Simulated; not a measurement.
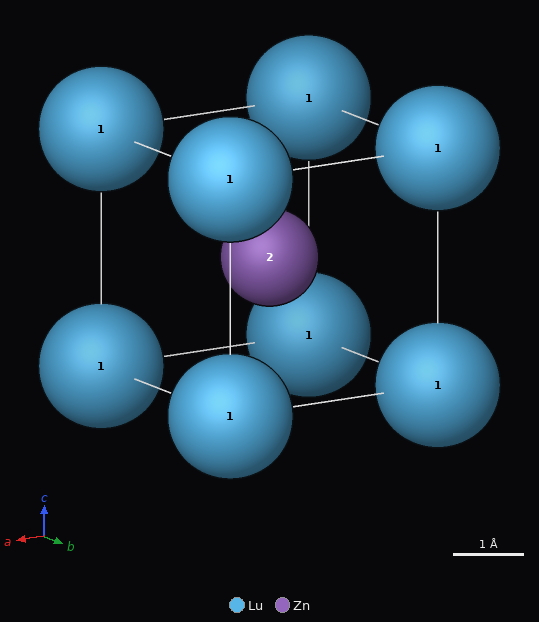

Figure 1. The structure as given in the input (spheres-only view of the cell of the calculation, seen at an oblique angle; atoms are numbered from 1 in the order of the input). An atom can appear more than once, as a periodic image.

# Single-point calculation, with input and output: LuZn

LuZn (Pm-3m, 2 atoms in the cell), computed with DFT PBEsol, scalar-relativistic, plane waves, PAW, no spin polarisation.

The structure was built on a prototype by a generator; it need not be a known phase. Figures and captions count atoms from 1; the log counts them from 0 in places.

## Input file
```yaml
crystal:
  lattice:
    - [3.50259535, 0.0, 0.0]
    - [0.0, 3.50259535, 0.0]
    - [0.0, 0.0, 3.50259535]
  atoms:
    - { symbol: Lu, position: [0.0, 0.0, 0.0] }
    - { symbol: Zn, position: [0.5, 0.5, 0.5] }
basis:
  ecutwfc: 420
kpoints:
  mp_grid: { grid: [6, 6, 6] }
hamiltonian:
  xc: pbesol
scf:
  occupations: { method: gaussian, width: 0.1 }
output:
  forces: true
  stress: true
  eigenvalues: true
```

Launched with:
```bash
dft run input.yaml --threads 8 --pin off --max-ram 14336MiB --backend cpu --events-out ev --progress --plain --runs-dir out
```

## What the program printed
```
Engine: dft, aarch64-unknown-linux-gnu
Pseudopotentials: kind: paw
Pseudopotential: Lu, paw, valence charge 25, recommended cutoff 420 eV (normal), Lu.paw
Pseudopotential: Zn, paw, valence charge 12, recommended cutoff 420 eV (normal), Zn.paw
Functional definition: PBEsol
  exchange = pbesol_x
  correlation = pbesol_c
Crystal: 2 atoms, lattice volume = 42.970 Å³
Basis set: ecut = 420 eV, 847 PW (Γ), exchange–correlation on 48×48×48 points (8 copies of the dense FFT grid, shifted against one another)
Bands: 23, of which v1, the nominal top of the filled ones, is band 19 counted from 1 (18 counted from 0)
Symmetry: 48 space group operations
Space group: Pm-3m (ITA 221), of the structure as read, at distance tolerance 3.5e-5 Å
k-points: 20 of 216
Non-local potential: Lu, projectors of the file, l = 0: 3, l = 1: 2, l = 2: 2, l = 3: 3
Non-local potential: Zn, projectors of the file, l = 0: 2, l = 1: 2, l = 2: 3, l = 3: 1
PAW form: soft (Blöchl's): semilocal exchange-correlation on the pseudo side does not see the compensation charge
PAW frozen core: Lu, regenerated for the run's functional, and the local potential with it (the file was generated under x = pbe(κ = 0.804, μ = 0.2195149727645171), c = pbe(β = 0.06672455060314922))
PAW frozen core: Zn, regenerated for the run's functional, and the local potential with it (the file was generated under x = pbe(κ = 0.804, μ = 0.2195149727645171), c = pbe(β = 0.06672455060314922))
PAW one-centre angular grid: Lu, 590 points (default); XC on 64 Gauss nodes
PAW one-centre angular grid: Zn, 590 points (default); XC on 64 Gauss nodes
Initial density: superposition of atomic densities (neutral atoms: chi_scale 0, normalization atom), corrected by the library's trained network
Initial wavefunctions: pseudopotential atomic-orbital guess
Functional: x = pbesol(κ = 0.804, μ = 0.12345679012345678), c = pbesol(β = 0.046)
SCF iter   1: F=—  HF=-17893.047982 eV  |F-HF|=—  |Δ(HF+E_count)|=         —  Δρ=2.93e-3  dr2=2.32e-3  ethr=1.77e-3  ⟨swp⟩=5.4  Hψ=2180  notcnv=0
preconditioner: auto → Kerker (q_TF=auto, 2.661 Å⁻¹)  [metal: Δε(μ)=0.051 eV  Ē_g=12.006 eV  σ=0.100 eV  W_gap=0.27  n_scr=18 (ndim 8)  ℏωp=33.5 eV  f_vac=0.000  D(μ)=2.14/eV (n_scr^D=18)]
SCF iter   2: F=—  HF=-17893.044004 eV  |F-HF|=—  |Δ(HF+E_count)|=   3.98e-3  Δρ=9.41e-4  dr2=2.89e-4  ethr=6.27e-6  ⟨swp⟩=3.1  Hψ=1350  notcnv=0
SCF iter   3: F=—  HF=-17893.043221 eV  |F-HF|=—  |Δ(HF+E_count)|=   7.82e-4  Δρ=7.48e-4  dr2=1.71e-4  ethr=7.81e-7  ⟨swp⟩=3.0  Hψ=1045  notcnv=0
SCF iter   4: F=—  HF=-17893.043177 eV  |F-HF|=—  |Δ(HF+E_count)|=   4.46e-5  Δρ=3.29e-4  dr2=4.39e-5  ethr=4.61e-7  ⟨swp⟩=2.1  Hψ=824  notcnv=0
SCF iter   5: F=—  HF=-17893.043170 eV  |F-HF|=—  |Δ(HF+E_count)|=   6.89e-6  Δρ=9.54e-5  dr2=5.59e-6  ethr=1.19e-7  ⟨swp⟩=2.1  Hψ=827  notcnv=0
SCF iter   6: F=—  HF=-17893.043173 eV  |F-HF|=—  |Δ(HF+E_count)|=   3.05e-6  Δρ=1.17e-4  dr2=3.28e-6  ethr=1.51e-8  ⟨swp⟩=2.9  Hψ=1080  notcnv=0
SCF iter   7: F=—  HF=-17893.043170 eV  |F-HF|=—  |Δ(HF+E_count)|=   3.37e-6  Δρ=1.41e-5  dr2=8.14e-8  ethr=2.70e-10  ⟨swp⟩=7.5  Hψ=3314  notcnv=0
SCF iter   8: F=-17893.043169 eV  HF=-17893.043169 eV  |F-HF|=9.37e-9  |Δ(HF+E_count)|=   3.65e-8  Δρ=5.31e-6  dr2=5.19e-9  ethr=2.20e-10  ⟨swp⟩=5.3  Hψ=2011  notcnv=0
SCF 1 converged in 8 iterations: F = -17893.043169 eV  dr2 = 5.19e-9
  greatest PAW one-centre occupation: 0.998 electrons in one spin orbital (limit 2), on the Lu atom at site 0 (counted from 0), in its partial waves of l = 0
```

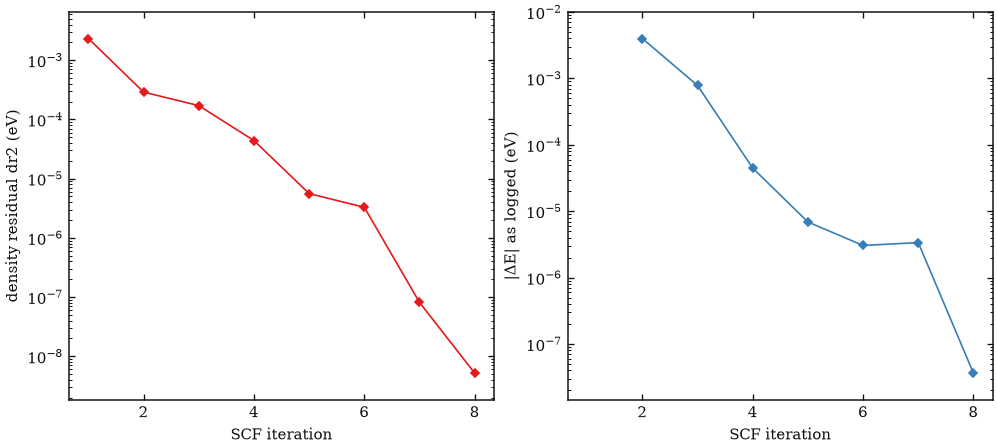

Figure 2. Convergence of the self-consistent field: density residual dr2 and size of the energy change against the SCF iteration. The residual falls at every step.

```
SCF converged after 8 iterations
Free energy (F): -17893.043169 eV
Harris-Foulkes:  -17893.043169 eV  (|F-HF|=9.37e-9)
Internal energy: -17893.032505 eV  (E = F + TS)
E sigma→0 (E₀):  -17893.037837 eV
Entropy (-TS):   -0.010665 eV (-5.332 meV/atom)
Fermi energy:    13.042374 eV
--- Per-component energies (eV) ---
  E_band       = 51.779269
  E_kinetic    = 549.200601
  E_local      = -8195.374071  (includes V_loc(G=0)·N_el)
  E_nonlocal   = 1191.414872
  E_hartree    = 3427.524990
  E_xc         = -352.765838
  E_vxc        = -310.665723  (∫ρ·V_xc dr)
  E_paw        = -9040.955702  (= ΣΔE_a)
  E_vpaw       = -37.848058  (= ΣTr[D̂ρ^β])
  E_aug_tail   = -0.000336  (compensation charges beyond the density's cutoff)
  E_ewald      = -5474.066544
  E_core_change = 1.989523  (= ΣΔE_core)
  E_smearing   = -0.010665  (= −TS)
  E_closure    = 0.000000  (closes the sum)
  Σ components = -17893.043169   (vs F -17893.043169, Δ=0.00e0)
--- Forces (eV/Å), atoms counted from 1 ---
  atom   1  Lu    -0.00000000     0.00000000    -0.00000000
  atom   2  Zn     0.00000000     0.00000000     0.00000000
  max |Σ_I F_I| component: 8.62e-29 eV/Å
--- Stress (GPa, compression-positive) ---
       -4.065394       0.000000      -0.000000
       -0.000000      -4.065394      -0.000000
       -0.000000       0.000000      -4.065394
  P = ⅓ Tr σ = -4.0654 GPa (-40.654 kbar)
--- Band table (eV; the first three rows and the last of 20) ---
  k-point 0: bands = ["-43.3417", "-13.9167", "-13.9167", "-13.9167", "5.1791", "5.8905", "5.8905", "6.1132", "6.1132", "6.1132", "7.8906", "7.8906", "7.8906", "7.8988", "7.8988", "7.8988", "7.9178", "13.1520", "13.1520", "17.8427", "17.8427", "17.8427", "17.9155"]
  k-point 1: bands = ["-43.3397", "-13.9791", "-13.9115", "-13.9115", "5.6045", "5.9062", "5.9498", "6.1000", "6.1000", "6.1154", "7.8861", "7.8909", "7.8957", "7.8957", "7.9071", "7.9071", "7.9207", "12.7960", "13.2561", "16.2246", "16.2246", "16.9238", "17.9484"]
  k-point 2: bands = ["-43.3355", "-14.1014", "-13.9010", "-13.9010", "5.9375", "6.0136", "6.0743", "6.0743", "6.1200", "6.8612", "7.8693", "7.8916", "7.9045", "7.9045", "7.9260", "7.9260", "7.9264", "10.9903", "13.4903", "15.0929", "15.0929", "17.6963", "18.0163"]
  k-point 19: bands = ["-43.3173", "-14.0992", "-14.0992", "-14.0992", "5.9833", "5.9833", "5.9833", "6.2697", "6.2697", "7.8333", "7.8882", "7.8882", "7.8882", "7.9239", "7.9239", "7.9239", "11.1359", "11.1359", "11.1359", "12.9057", "17.9302", "17.9302", "17.9302"]
```

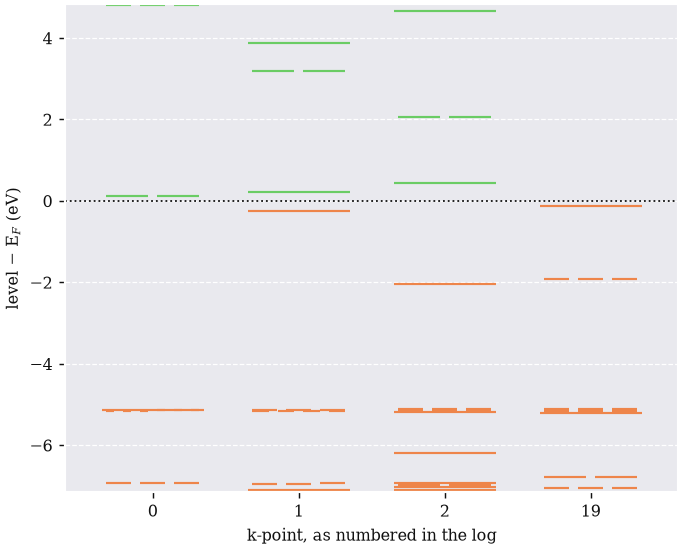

Figure 3. Kohn–Sham levels near the Fermi level (dotted) at the few k-points that the log prints; levels within 0.02 eV of each other stand side by side. The system is metallic on the full mesh.

## Results in brief

```tsv
quantity	value
outcome	converged
space group (tolerance 0.01 Å)	Pm-3m (221)
electrons treated	37
free energy	−17893.0432 eV
Fermi energy	13.042 eV
gap on the k-point mesh	none (metallic)
pressure	−4.07 GPa
largest force (length of the vector)	under 0.001 eV/Å
hardware	8 threads of Arm Neoverse V2, 24 GiB of memory available, shared host
peak memory	0.35 GiB
```

Timing: the PBEsol single point behind this (2 atoms in its input) took 0.5 s on 8 threads of Arm Neoverse V2. The machine was shared with other jobs. The program was a development build.
